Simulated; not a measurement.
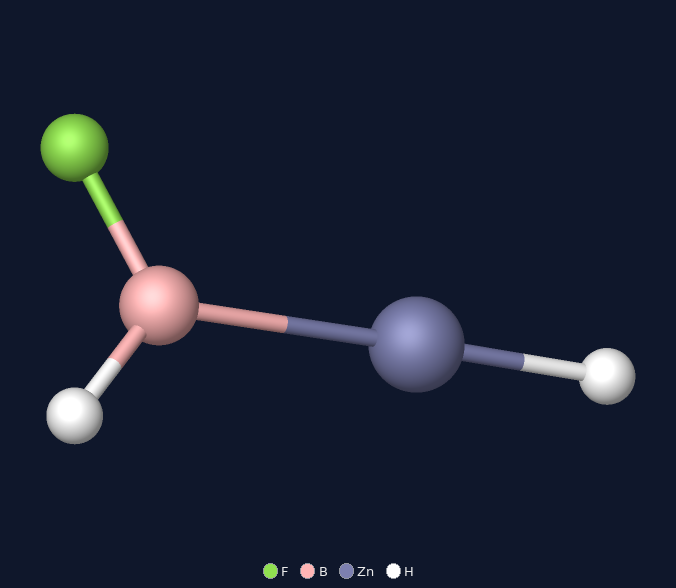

The computed structure is the end point of a PBE0-D4/def2-TZVP optimisation. No frequency run is at hand to confirm it as a minimum. Level of theory: RKS PBE0-D4/def2-TZVPP.

Question: Estimate the HOMO–LUMO gap.

Answer: 5.00 eV.

Question: What is the HOMO energy (Kohn–Sham orbital)?

Answer: −6.99 eV.

The PBE0-D4/def2-TZVPP run behind this (5 atoms in its input) took 1.6 s of wall time on 2 threads of Intel Xeon Platinum 8488C. The host was shared, and the program was a development build.
